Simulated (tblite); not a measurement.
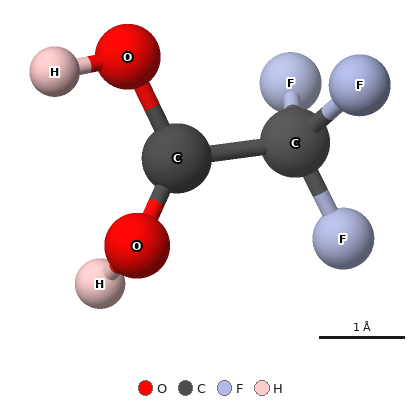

**Figure 1.** The starting structure (ball-and-stick view, seen at a tilt). Bond lengths as drawn: C–C 1.53 Å, C–F 1.30 to 1.35 Å, C–O 1.18 to 1.36 Å and H–O 0.97 to 0.99 Å.

**Geometry relaxation of C2H2F3O2 (charge +1) (part 1 of 2)**

C2H2F3O2, charge +1, SMILES OC(=[OH+])C(F)(F)F, computed with GFN2-xTB geometry optimisation, gas phase (tblite 0.8.0).

What the program printed:
```
step      E/eV     max force
  0    -736.23886    9.554
  1    -736.55468    6.001
  2    -736.89105    1.951
  3    -736.95187    1.659
  4    -736.99716    0.860
  5    -737.08095    1.047
  6    -737.18740    1.590
  7    -737.24904    2.064
  8    -737.34966    1.041
  9    -737.46027    0.895
 10    -737.53339    1.266
 11    -737.58185    0.936
 12    -737.66116    0.601
 13    -737.70258    0.613
 14    -737.72308    0.827
 15    -737.73629    0.388
 16    -737.74680    0.343
 17    -737.75971    0.225
 18    -737.76489    0.223
 19    -737.77060    0.195
 20    -737.77599    0.226
 21    -737.78306    0.273
 22    -737.78845    0.232
 23    -737.79194    0.137
 24    -737.79401    0.116
 25    -737.79520    0.106
 26    -737.79604    0.093
 27    -737.79680    0.066
 28    -737.79758    0.079
 29    -737.79840    0.078
 30    -737.79908    0.085
 31    -737.79951    0.069
 32    -737.79974    0.052
 33    -737.79989    0.030
 34    -737.79999    0.024
 35    -737.80004    0.021
 36    -737.80008    0.018
 37    -737.80010    0.013
 38    -737.80011    0.010
 39    -737.80013    0.012
 40    -737.80016    0.019
 41    -737.80020    0.028
 42    -737.80027    0.032
 43    -737.80036    0.037
 44    -737.80049    0.036
 45    -737.80067    0.043
 46    -737.80096    0.056
 47    -737.80135    0.072
 48    -737.80168    0.052
 49    -737.80186    0.034
 50    -737.80195    0.030
 51    -737.80203    0.030
 52    -737.80211    0.040
 53    -737.80219    0.038
 54    -737.80226    0.026
 55    -737.80234    0.027
 56    -737.80243    0.025
 57    -737.80253    0.037
 58    -737.80259    0.027
 59    -737.80262    0.022
 60    -737.80265    0.013
 61    -737.80267    0.010
```

Trajectory as extended XYZ (Å, eV, eV/Å), 51 of the 62 frames kept, from step=0 to step=61:
```
9
Properties=species:S:1:pos:R:3:forces:R:3 step=0 energy=-736.23886
O     0.6596    1.1174   -1.1810    0.8740   3.7640  -4.6510
C     0.4205    0.2052   -0.4774    0.8320  -8.1960   4.8380
O     1.1913   -0.9032   -0.3375   -2.2560   3.7980  -0.4760
C    -0.7752    0.1345    0.4812   -0.8610  -0.9180   1.6000
F    -1.5563    1.1663    0.3472   -0.3470   0.5740  -0.3340
F    -1.4891   -0.9847    0.2630    0.4090   0.4430  -0.1340
F    -0.3484    0.0987    1.7515    0.0830  -0.0230  -0.4850
H     1.9341   -0.7971   -0.9464    1.0150  -0.6290  -0.2320
H     0.1863    1.0752   -2.0493    0.2510   1.1870  -0.1270
9
Properties=species:S:1:pos:R:3:forces:R:3 step=1 energy=-736.55468
O     0.6721    1.1712   -1.2474    0.1460  -3.1920   3.0440
C     0.4323    0.0881   -0.4083   -1.0050   5.2220  -2.7810
O     1.1591   -0.8490   -0.3443    2.3340  -2.1040   0.0040
C    -0.7875    0.1213    0.5041   -1.0600   0.1700   0.8350
F    -1.5612    1.1745    0.3425    0.2070  -0.0870  -0.2390
F    -1.4833   -0.9783    0.2611   -0.2040  -0.1620  -0.0240
F    -0.3472    0.0984    1.7445    0.0700  -0.0420   0.3950
H     1.9486   -0.8061   -0.9497    0.3490  -0.4220   0.1070
H     0.1899    1.0922   -2.0512   -0.8380   0.6170  -1.3410
9
Properties=species:S:1:pos:R:3:forces:R:3 step=2 energy=-736.89105
O     0.6739    1.1446   -1.2227   -0.3800  -1.8370   0.5360
C     0.4238    0.1304   -0.4306    0.9260   0.5050  -0.9930
O     1.1787   -0.8658   -0.3445   -0.3240   0.9590  -0.0250
C    -0.7974    0.1224    0.5124   -0.4600  -0.0710   0.4910
F    -1.5596    1.1741    0.3401   -0.0770   0.1460  -0.1670
F    -1.4849   -0.9796    0.2608   -0.1690  -0.1030   0.0070
F    -0.3465    0.0980    1.7478    0.0260  -0.0380   0.3250
H     1.9523   -0.8102   -0.9489    0.5400  -0.4070  -0.0280
H     0.1826    1.0983   -2.0632   -0.0820   0.8460  -0.1460
9
Properties=species:S:1:pos:R:3:forces:R:3 step=4 energy=-736.99716
O     0.6668    1.1071   -1.2246    0.0220  -0.1570  -0.6900
C     0.4330    0.1385   -0.4434   -0.2200  -0.4350   0.2980
O     1.1831   -0.8486   -0.3463    0.2940   0.1560   0.1210
C    -0.8087    0.1197    0.5263    0.0260  -0.0400   0.0850
F    -1.5620    1.1785    0.3350   -0.0360   0.0200  -0.0510
F    -1.4901   -0.9822    0.2615   -0.1420  -0.0090   0.0910
F    -0.3466    0.0968    1.7575   -0.1160  -0.0260   0.1870
H     1.9674   -0.8243   -0.9474    0.3310  -0.3470   0.0720
H     0.1801    1.1268   -2.0672   -0.1580   0.8380  -0.1130
9
Properties=species:S:1:pos:R:3:forces:R:3 step=5 energy=-737.08095
O     0.6642    1.0798   -1.2570    0.1770  -0.6260   0.2580
C     0.4230    0.1288   -0.4361    0.3520   0.0720  -0.5900
O     1.2045   -0.8365   -0.3440    0.0090  -0.0300   0.5150
C    -0.8159    0.1160    0.5401    0.0440   0.0390  -0.1050
F    -1.5651    1.1826    0.3290    0.1090  -0.1990   0.0830
F    -1.4992   -0.9843    0.2652   -0.1070   0.0860   0.1880
F    -0.3509    0.0949    1.7715   -0.2400  -0.0030   0.0080
H     1.9900   -0.8483   -0.9426    0.2190  -0.1370   0.0200
H     0.1722    1.1793   -2.0747   -0.5630   0.7980  -0.3770
9
Properties=species:S:1:pos:R:3:forces:R:3 step=6 energy=-737.18740
O     0.6634    1.0252   -1.3081   -0.1090  -0.8350   0.1540
C     0.4139    0.1131   -0.4351    0.8850   0.4570  -1.2400
O     1.2403   -0.8187   -0.3302   -0.1420  -0.2790   0.7750
C    -0.8265    0.1103    0.5600    0.1780   0.0590  -0.4110
F    -1.5678    1.1854    0.3213    0.2460  -0.3760   0.2320
F    -1.5157   -0.9858    0.2753   -0.0480   0.1850   0.2910
F    -0.3629    0.0919    1.7935   -0.3530   0.0320  -0.2760
H     2.0292   -0.8892   -0.9336   -0.1570   0.1490   0.1450
H     0.1488    1.2801   -2.0918   -0.5000   0.6090   0.3290
9
Properties=species:S:1:pos:R:3:forces:R:3 step=7 energy=-737.24904
O     0.6555    0.9276   -1.4019   -1.1050  -0.1380  -0.7010
C     0.4124    0.0932   -0.4503    1.4980   0.4310  -1.3530
O     1.2987   -0.7967   -0.2963   -0.4780  -0.2260   0.6050
C    -0.8385    0.1014    0.5830    0.4060   0.0630  -0.7540
F    -1.5682    1.1840    0.3130    0.3530  -0.4430   0.3430
F    -1.5432   -0.9850    0.2966    0.1030   0.2740   0.3270
F    -0.3882    0.0878    1.8234   -0.3730   0.0730  -0.6650
H     2.0864   -0.9520   -0.9140   -0.7290   0.5080   0.4270
H     0.1079    1.4521   -2.1022    0.3250  -0.5430   1.7710
9
Properties=species:S:1:pos:R:3:forces:R:3 step=9 energy=-737.46027
O     0.6353    0.9178   -1.4279    0.4120  -0.3910  -0.5600
C     0.4475    0.1021   -0.4858   -0.1010  -0.2950   0.3200
O     1.2917   -0.8084   -0.2727   -0.1570   0.1720   0.0120
C    -0.8195    0.1027    0.5543    0.3230  -0.1000  -0.3570
F    -1.5564    1.1700    0.3239    0.0970   0.1460  -0.0640
F    -1.5410   -0.9761    0.3087    0.1460   0.0050  -0.0370
F    -0.4022    0.0902    1.8018    0.0860   0.0480  -0.3810
H     2.0642   -0.9381   -0.8975   -0.3170   0.1950   0.3510
H     0.1034    1.4521   -2.0534   -0.4890   0.2190   0.7170
9
Properties=species:S:1:pos:R:3:forces:R:3 step=10 energy=-737.53339
O     0.6253    0.8569   -1.4996   -0.0400   0.3210  -0.8750
C     0.4690    0.0960   -0.5118   -0.5490  -0.3990   0.7960
O     1.3099   -0.8032   -0.2410   -0.2420   0.2960  -0.2810
C    -0.8043    0.0978    0.5364    0.0890  -0.0040  -0.1180
F    -1.5456    1.1629    0.3260    0.0370   0.4060  -0.3340
F    -1.5485   -0.9696    0.3257    0.2380  -0.1590  -0.3420
F    -0.4212    0.0911    1.7913    0.4750   0.0380  -0.2150
H     2.0676   -0.9525   -0.8686   -0.0900   0.1050   0.2590
H     0.0707    1.5328   -2.0071    0.0810  -0.6040   1.1100
9
Properties=species:S:1:pos:R:3:forces:R:3 step=11 energy=-737.58185
O     0.6285    0.8539   -1.5068    0.1730  -0.0590  -0.4690
C     0.4703    0.0973   -0.5121   -0.6970  -0.2290   0.5820
O     1.2996   -0.8036   -0.2383   -0.1380   0.1700  -0.1240
C    -0.7949    0.0983    0.5225   -0.1410   0.1000   0.0350
F    -1.5405    1.1653    0.3244    0.0410   0.3750  -0.4070
F    -1.5418   -0.9693    0.3228    0.2250  -0.1740  -0.4220
F    -0.4164    0.0930    1.7773    0.5710   0.0280  -0.0790
H     2.0552   -0.9416   -0.8597    0.1340   0.0070   0.1110
H     0.0628    1.5189   -1.9788   -0.1700  -0.2160   0.7720
9
Properties=species:S:1:pos:R:3:forces:R:3 step=12 energy=-737.66116
O     0.6355    0.8242   -1.5405   -0.1020  -0.2110   0.2550
C     0.4639    0.0982   -0.5136   -0.4030  -0.0800  -0.0690
O     1.2825   -0.7996   -0.2252    0.0270  -0.0550   0.0710
C    -0.7819    0.1019    0.4968   -0.4580   0.2480   0.2950
F    -1.5272    1.1757    0.3117    0.0080   0.2490  -0.4390
F    -1.5267   -0.9713    0.3113    0.1930  -0.0790  -0.4860
F    -0.3984    0.0971    1.7498    0.5980   0.0330   0.0460
H     2.0410   -0.9271   -0.8362    0.3280  -0.0980  -0.0310
H     0.0342    1.5132   -1.9026   -0.1920  -0.0060   0.3570
9
Properties=species:S:1:pos:R:3:forces:R:3 step=13 energy=-737.70258
O     0.6385    0.8106   -1.5470   -0.2200  -0.2640   0.5080
C     0.4501    0.0972   -0.5117    0.0450  -0.1290  -0.3500
O     1.2692   -0.7978   -0.2214    0.1530  -0.2060   0.1660
C    -0.7845    0.1090    0.4891   -0.3260   0.2060   0.2260
F    -1.5204    1.1886    0.2949   -0.0400   0.0910  -0.2840
F    -1.5123   -0.9749    0.2922    0.0790   0.0610  -0.3360
F    -0.3728    0.1003    1.7343    0.3580   0.0660   0.0270
H     2.0371   -0.9175   -0.8255    0.2550  -0.1030  -0.0100
H     0.0179    1.4968   -1.8535   -0.3050   0.2780   0.0520
9
Properties=species:S:1:pos:R:3:forces:R:3 step=15 energy=-737.73629
O     0.6205    0.7945   -1.5440   -0.1790   0.0400   0.1110
C     0.4396    0.0820   -0.5176    0.2170  -0.2290   0.1450
O     1.2692   -0.8023   -0.2132    0.1370  -0.1540  -0.0020
C    -0.7979    0.1220    0.4926    0.3140  -0.0580  -0.2140
F    -1.5179    1.2057    0.2661   -0.0180  -0.1050   0.0080
F    -1.4985   -0.9744    0.2611   -0.1260   0.2020   0.0140
F    -0.3359    0.1067    1.7230   -0.1230   0.1260  -0.1050
H     2.0483   -0.9189   -0.8130    0.0580  -0.0830   0.0950
H    -0.0045    1.4969   -1.8036   -0.2800   0.2630  -0.0520
9
Properties=species:S:1:pos:R:3:forces:R:3 step=16 energy=-737.74680
O     0.6111    0.7902   -1.5473   -0.2240   0.1780   0.0500
C     0.4441    0.0761   -0.5199    0.0850  -0.1380   0.2030
O     1.2749   -0.8051   -0.2091    0.0980  -0.0890  -0.0830
C    -0.7946    0.1225    0.4900    0.2740  -0.0690  -0.1950
F    -1.5176    1.2049    0.2634    0.0340  -0.0900  -0.0160
F    -1.5006   -0.9706    0.2597   -0.1130   0.1600   0.0110
F    -0.3361    0.1092    1.7213   -0.1070   0.1180  -0.0900
H     2.0529   -0.9235   -0.8087    0.0820  -0.0950   0.0830
H    -0.0112    1.5086   -1.7980   -0.1290   0.0240   0.0360
9
Properties=species:S:1:pos:R:3:forces:R:3 step=17 energy=-737.75971
O     0.5907    0.7874   -1.5466   -0.0900   0.1760   0.0200
C     0.4509    0.0643   -0.5200   -0.0820   0.0880   0.1440
O     1.2840   -0.8125   -0.2043    0.0280   0.0130  -0.1690
C    -0.7852    0.1235    0.4815    0.1030  -0.0780  -0.0760
F    -1.5153    1.2032    0.2553    0.1360  -0.0460  -0.0700
F    -1.5041   -0.9611    0.2537   -0.0940   0.0510   0.0180
F    -0.3339    0.1166    1.7148   -0.0820   0.0890  -0.0280
H     2.0626   -0.9316   -0.7997    0.1310  -0.1100   0.0360
H    -0.0268    1.5227   -1.7835   -0.0490  -0.1800   0.1250
9
Properties=species:S:1:pos:R:3:forces:R:3 step=18 energy=-737.76489
O     0.5804    0.7878   -1.5430    0.0220   0.1140   0.0180
C     0.4523    0.0595   -0.5180   -0.0640   0.1490   0.0360
O     1.2869   -0.8164   -0.2046    0.0040   0.0380  -0.1580
C    -0.7795    0.1237    0.4757   -0.0120  -0.0690   0.0090
F    -1.5117    1.2029    0.2485    0.1650  -0.0120  -0.0930
F    -1.5058   -0.9558    0.2486   -0.0890  -0.0090   0.0360
F    -0.3311    0.1222    1.7096   -0.0820   0.0610   0.0240
H     2.0689   -0.9359   -0.7944    0.1330  -0.1020   0.0050
H    -0.0377    1.5243   -1.7711   -0.0770  -0.1690   0.1230
9
Properties=species:S:1:pos:R:3:forces:R:3 step=20 energy=-737.77599
O     0.5646    0.7940   -1.5327    0.1840   0.0250   0.0060
C     0.4544    0.0555   -0.5137    0.1070   0.0470  -0.1940
O     1.2917   -0.8221   -0.2141    0.0250   0.0090  -0.0370
C    -0.7711    0.1209    0.4659   -0.1570  -0.0120   0.1170
F    -1.4945    1.2040    0.2270    0.1130   0.0890  -0.1150
F    -1.5135   -0.9464    0.2389   -0.0520  -0.0800   0.0950
F    -0.3284    0.1370    1.7007   -0.1000  -0.0260   0.1160
H     2.0886   -0.9489   -0.7836    0.0430  -0.0290  -0.0420
H    -0.0689    1.5183   -1.7370   -0.1630  -0.0210   0.0530
9
Properties=species:S:1:pos:R:3:forces:R:3 step=21 energy=-737.78306
O     0.5603    0.8018   -1.5276    0.1710   0.0290   0.0090
C     0.4584    0.0553   -0.5145    0.1460  -0.0860  -0.2140
O     1.2963   -0.8241   -0.2240    0.0610  -0.0350   0.0470
C    -0.7698    0.1170    0.4638   -0.1220   0.0360   0.0870
F    -1.4793    1.2066    0.2105    0.0390   0.1240  -0.1070
F    -1.5220   -0.9430    0.2378   -0.0010  -0.0620   0.1230
F    -0.3328    0.1458    1.7000   -0.1080  -0.0780   0.1050
H     2.1037   -0.9599   -0.7787   -0.0310   0.0350  -0.0610
H    -0.0919    1.5127   -1.7159   -0.1550   0.0360   0.0130
9
Properties=species:S:1:pos:R:3:forces:R:3 step=22 energy=-737.78845
O     0.5602    0.8109   -1.5241    0.1050   0.0280   0.0320
C     0.4640    0.0545   -0.5181    0.0990  -0.1550  -0.1410
O     1.3017   -0.8260   -0.2324    0.0730  -0.0620   0.0910
C    -0.7706    0.1137    0.4638   -0.0440   0.0690   0.0200
F    -1.4658    1.2103    0.1959   -0.0120   0.1100  -0.0880
F    -1.5299   -0.9414    0.2410    0.0440  -0.0150   0.1230
F    -0.3406    0.1512    1.7023   -0.0990  -0.0990   0.0490
H     2.1157   -0.9688   -0.7766   -0.0640   0.0770  -0.0790
H    -0.1118    1.5079   -1.7005   -0.1010   0.0450  -0.0060
9
Properties=species:S:1:pos:R:3:forces:R:3 step=23 energy=-737.79194
O     0.5630    0.8187   -1.5217    0.0390  -0.0040   0.0590
C     0.4688    0.0522   -0.5225    0.0170  -0.1330  -0.0290
O     1.3063   -0.8280   -0.2367    0.0540  -0.0570   0.0840
C    -0.7719    0.1125    0.4643    0.0200   0.0660  -0.0350
F    -1.4574    1.2140    0.1862   -0.0230   0.0650  -0.0680
F    -1.5344   -0.9410    0.2467    0.0550   0.0250   0.0940
F    -0.3488    0.1523    1.7052   -0.0720  -0.0800  -0.0080
H     2.1215   -0.9727   -0.7776   -0.0480   0.0860  -0.0910
H    -0.1243    1.5042   -1.6925   -0.0420   0.0320  -0.0070
9
Properties=species:S:1:pos:R:3:forces:R:3 step=24 energy=-737.79401
O     0.5662    0.8231   -1.5194    0.0010  -0.0450   0.0700
C     0.4713    0.0489   -0.5254   -0.0400  -0.0610   0.0600
O     1.3089   -0.8300   -0.2371    0.0290  -0.0360   0.0430
C    -0.7724    0.1133    0.4640    0.0440   0.0340  -0.0510
F    -1.4539    1.2172    0.1808   -0.0060   0.0180  -0.0530
F    -1.5350   -0.9408    0.2518    0.0310   0.0380   0.0510
F    -0.3545    0.1507    1.7067   -0.0410  -0.0370  -0.0330
H     2.1222   -0.9718   -0.7806   -0.0170   0.0720  -0.0890
H    -0.1299    1.5017   -1.6895   -0.0010   0.0180   0.0010
9
Properties=species:S:1:pos:R:3:forces:R:3 step=26 energy=-737.79604
O     0.5689    0.8247   -1.5129   -0.0120  -0.0710   0.0330
C     0.4714    0.0434   -0.5243   -0.0220   0.0350   0.0830
O     1.3110   -0.8338   -0.2352    0.0090  -0.0010  -0.0220
C    -0.7713    0.1160    0.4613    0.0020  -0.0260   0.0010
F    -1.4520    1.2206    0.1741    0.0350  -0.0310  -0.0360
F    -1.5332   -0.9391    0.2569   -0.0390   0.0080  -0.0120
F    -0.3590    0.1478    1.7056   -0.0020   0.0380  -0.0040
H     2.1199   -0.9653   -0.7879    0.0000   0.0430  -0.0590
H    -0.1329    1.4981   -1.6863    0.0290   0.0050   0.0150
9
Properties=species:S:1:pos:R:3:forces:R:3 step=27 energy=-737.79680
O     0.5689    0.8242   -1.5082   -0.0100  -0.0540  -0.0020
C     0.4711    0.0414   -0.5211    0.0170   0.0360   0.0440
O     1.3121   -0.8357   -0.2356    0.0080   0.0060  -0.0250
C    -0.7706    0.1165    0.4601   -0.0260  -0.0400   0.0350
F    -1.4501    1.2214    0.1695    0.0400  -0.0350  -0.0270
F    -1.5336   -0.9379    0.2581   -0.0590  -0.0100  -0.0280
F    -0.3606    0.1481    1.7048    0.0040   0.0580   0.0240
H     2.1196   -0.9618   -0.7924   -0.0080   0.0370  -0.0440
H    -0.1340    1.4961   -1.6839    0.0350   0.0030   0.0230
9
Properties=species:S:1:pos:R:3:forces:R:3 step=28 energy=-737.79758
O     0.5687    0.8232   -1.5032   -0.0110  -0.0210  -0.0390
C     0.4712    0.0399   -0.5170    0.0480   0.0080  -0.0030
O     1.3139   -0.8376   -0.2368    0.0100   0.0080  -0.0140
C    -0.7704    0.1159    0.4598   -0.0400  -0.0410   0.0550
F    -1.4469    1.2217    0.1639    0.0310  -0.0300  -0.0150
F    -1.5356   -0.9367    0.2592   -0.0620  -0.0210  -0.0330
F    -0.3628    0.1497    1.7049    0.0000   0.0640   0.0470
H     2.1197   -0.9579   -0.7981   -0.0170   0.0320  -0.0290
H    -0.1350    1.4941   -1.6812    0.0420  -0.0010   0.0310
9
Properties=species:S:1:pos:R:3:forces:R:3 step=29 energy=-737.79840
O     0.5684    0.8214   -1.4988   -0.0160   0.0180  -0.0650
C     0.4722    0.0385   -0.5126    0.0530  -0.0350  -0.0410
O     1.3166   -0.8393   -0.2384    0.0130   0.0100  -0.0010
C    -0.7709    0.1144    0.4606   -0.0320  -0.0290   0.0540
F    -1.4428    1.2213    0.1575    0.0090  -0.0170   0.0000
F    -1.5393   -0.9358    0.2603   -0.0440  -0.0180  -0.0260
F    -0.3659    0.1525    1.7062   -0.0120   0.0550   0.0540
H     2.1199   -0.9534   -0.8052   -0.0220   0.0260  -0.0150
H    -0.1353    1.4927   -1.6783    0.0490  -0.0100   0.0400
9
Properties=species:S:1:pos:R:3:forces:R:3 step=30 energy=-737.79908
O     0.5682    0.8191   -1.4968   -0.0220   0.0430  -0.0660
C     0.4736    0.0372   -0.5098    0.0250  -0.0650  -0.0480
O     1.3195   -0.8403   -0.2395    0.0160   0.0110   0.0030
C    -0.7719    0.1124    0.4624   -0.0070  -0.0100   0.0300
F    -1.4392    1.2204    0.1523   -0.0130  -0.0040   0.0110
F    -1.5435   -0.9354    0.2613   -0.0130  -0.0060  -0.0100
F    -0.3693    0.1557    1.7086   -0.0250   0.0370   0.0400
H     2.1198   -0.9492   -0.8116   -0.0150   0.0160  -0.0050
H    -0.1343    1.4923   -1.6756    0.0530  -0.0210   0.0440
9
Properties=species:S:1:pos:R:3:forces:R:3 step=32 energy=-737.79974
O     0.5677    0.8155   -1.4988   -0.0190   0.0210  -0.0180
C     0.4751    0.0344   -0.5103   -0.0280  -0.0390  -0.0020
O     1.3230   -0.8405   -0.2391    0.0070   0.0090  -0.0170
C    -0.7728    0.1105    0.4648    0.0160   0.0130  -0.0130
F    -1.4368    1.2191    0.1489   -0.0240   0.0060   0.0130
F    -1.5472   -0.9353    0.2622    0.0230   0.0090   0.0120
F    -0.3737    0.1599    1.7120   -0.0270   0.0080  -0.0030
H     2.1190   -0.9447   -0.8172    0.0150  -0.0040  -0.0020
H    -0.1314    1.4934   -1.6711    0.0370  -0.0220   0.0290
9
Properties=species:S:1:pos:R:3:forces:R:3 step=33 energy=-737.79989
O     0.5673    0.8144   -1.4999   -0.0100   0.0000   0.0010
C     0.4749    0.0329   -0.5113   -0.0250  -0.0100   0.0140
O     1.3239   -0.8404   -0.2389    0.0010   0.0030  -0.0240
C    -0.7727    0.1106    0.4648    0.0070   0.0130  -0.0150
F    -1.4369    1.2190    0.1485   -0.0180   0.0050   0.0080
F    -1.5472   -0.9351    0.2624    0.0210   0.0040   0.0140
F    -0.3749    0.1611    1.7125   -0.0180   0.0040  -0.0120
H     2.1191   -0.9439   -0.8180    0.0210  -0.0080  -0.0030
H    -0.1306    1.4936   -1.6688    0.0210  -0.0110   0.0170
```

Cost: the GFN2-xTB geometry optimisation behind this (9 atoms in its input) needed 0.36 s on one thread of Arm Neoverse V1. The host was shared with other jobs.
